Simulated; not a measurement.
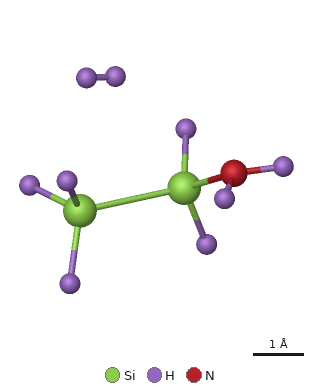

This is the input geometry for a relaxation of Si2NH9. Style: ball-and-stick. Shown face on.

The run was meant to prepare an end point of a later path (reaction) calculation, from a guessed geometry; whether the relaxed structure still is that end point isn't judged here.

The calculation used RKS BHLYP-D4/6-31G*.

The input:
```yaml
crystal:
  periodic: [false, false, false]
  atoms:
    - { symbol: Si, position_ang: [-0.733412, -0.063624, -0.514884] }
    - { symbol: H, position_ang: [0.035632, -0.059226, 2.043464] }
    - { symbol: H, position_ang: [0.488486, 0.608846, -0.024301] }
    - { symbol: H, position_ang: [-1.041893, 0.600631, -1.811893] }
    - { symbol: "N", position_ang: [-0.429873, -1.765325, -0.629206] }
    - { symbol: H, position_ang: [-1.211306, -2.398829, -0.582291] }
    - { symbol: H, position_ang: [0.260504, -2.114692, -1.272062] }
    - { symbol: Si, position_ang: [-2.486596, 0.250065, 0.872631] }
    - { symbol: H, position_ang: [-3.750913, 0.343066, 0.104617] }
    - { symbol: H, position_ang: [-2.632265, -0.872721, 1.8247] }
    - { symbol: H, position_ang: [-2.333641, 1.502865, 1.643235] }
    - { symbol: H, position_ang: [-0.445223, -0.160555, 2.54819] }
basis:
  gaussian: { orbitals: "6-31G*" }
hamiltonian:
  xc: { name: BHLYP }
  dispersion: d4
relax:
  f_tol: 0.03
  max_steps: 50
```

Launched with:
```bash
dft run input.yaml --threads 1 --pin off --max-ram 2048MiB --backend cpu --events-out ev --progress --plain --runs-dir out
```

### Where does the relaxation end?

The energy falls by 5.39 kcal/mol in 21 accepted moves (24 points after the start). Largest force component: 1.1 eV/Å at the start, 0.013 eV/Å at the end. The line search rejected the trial steps at points 6, 18, 23 of the run, counted from 0. The forces were under the threshold at step 7 (counted from 0), but the run went on from there. H12 moves most after the best rigid fit: 1.19 Å. Largest moves by element: H 1.19 Å, N 0.51 Å, Si 0.18 Å. Some distances before and after: Si1–Si8 2.258 → 2.335 Å, H2–H12 0.704 → 0.735 Å. Among other motions, groups turn about Si1–Si8 by about 40°.

Step by step:

| step | E − E(0), kcal/mol | largest force component, eV/Å | note |
| --- | --- | --- | --- |
| 0 | 0.00 | 1.0771 |  |
| 1 | -3.51 | 0.1542 |  |
| 2 | -4.31 | 0.1194 |  |
| 3 | -4.58 | 0.1271 |  |
| 4 | -4.73 | 0.1522 |  |
| 5 | -4.99 | 0.0688 |  |
| 6 | -4.76 | 0.4656 | rejected |
| 7 | -5.13 | 0.0199 |  |
| 8 | -5.19 | 0.1029 |  |
| 9 | -5.19 | 0.2433 |  |
| 10 | -5.27 | 0.1221 |  |
| 11 | -5.29 | 0.0539 |  |
| 12 | -5.31 | 0.0366 |  |
| 13 | -5.33 | 0.0427 |  |
| 14 | -5.33 | 0.0272 |  |
| 15 | -5.34 | 0.0702 |  |
| 16 | -5.35 | 0.0896 |  |
| 17 | -5.35 | 0.0925 |  |
| 18 | -5.35 | 0.1439 | rejected |
| 19 | -5.36 | 0.0262 |  |
| 20 | -5.37 | 0.0750 |  |
| 21 | -5.37 | 0.1320 |  |
| 22 | -5.38 | 0.0800 |  |
| 23 | -5.37 | 0.2918 | rejected |
| 24 | -5.39 | 0.0127 |  |

Final geometry:

```xyz
12

Si   -0.7367   -0.1919   -0.5671
H     0.4163    0.3080    2.7652
H     0.5121    0.0721    0.1786
H    -0.7738    0.8000   -1.6746
N    -0.7069   -1.8507   -1.0526
H    -1.5323   -2.2721   -1.4372
H     0.1158   -2.2235   -1.4916
Si   -2.6056    0.1520    0.7897
H    -3.8404   -0.2330    0.0673
H    -2.5314   -0.6516    2.0274
H    -2.7219    1.5794    1.1612
H     0.1243    0.3817    3.4359
```

The end point in the same view:

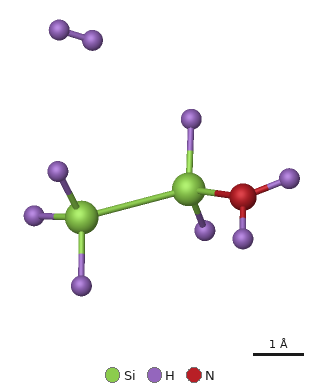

Limits of the set-up: the start holds two separate molecules, 2.2 Å apart at their closest, whose relative position is a soft coordinate.

Run time: a run of the BHLYP-D4/6-31G* relaxation behind this (12 atoms in its input) needed 88 s of wall time on one thread of Arm Neoverse V1, with a peak memory of 0.14 GiB. The host was shared with other jobs. The program was a development build.
